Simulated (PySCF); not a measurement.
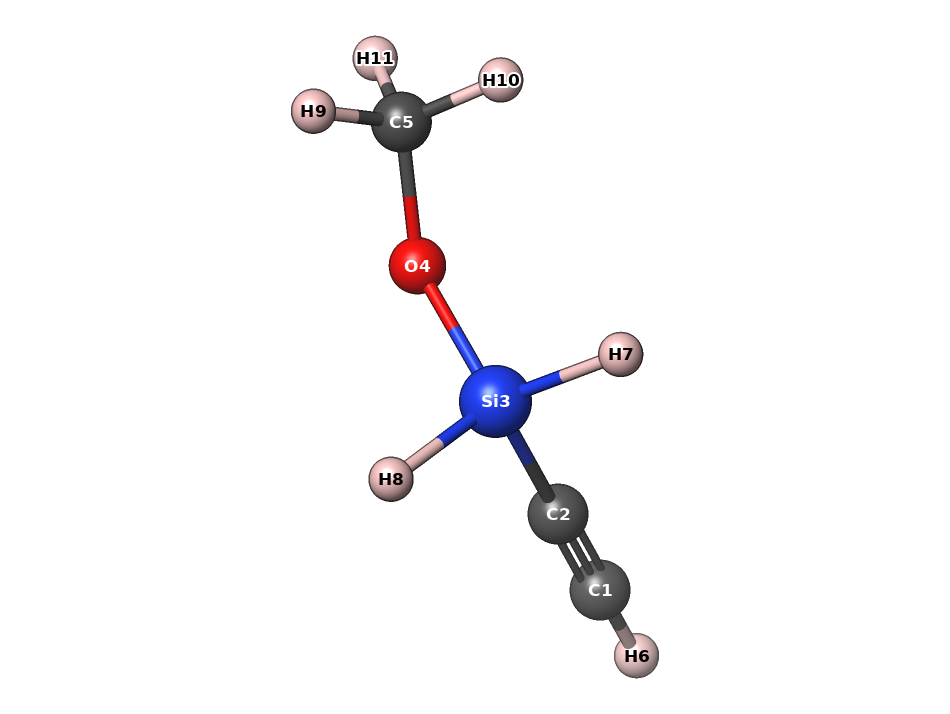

Geometry: a distorted geometry made from a computed GFN2-xTB structure, not a minimum. Properties computed with B3LYP/pcJ-1 indirect spin-spin coupling, non-relativistic, gas phase (PySCF 2.14.0). Isotopes: 13C, 1H, 17O, 29Si.

Give the spin–spin coupling constants of these pairs, with the number of bonds between them: Si3/H7, Si3/H8, Si3/H6, Si3/H10, Si3/H11.

```
    pair  bonds apart  J (Hz)
 Si3, H7            1  −232.4
 Si3, H8            1  −255.0
 Si3, H6            3    −5.2
Si3, H10            3    −4.0
Si3, H11            3   −14.4
```

The B3LYP/pcJ-1 indirect spin-spin coupling run behind this (11 atoms in its input) took 20 s of wall time on one thread (processor not recorded).
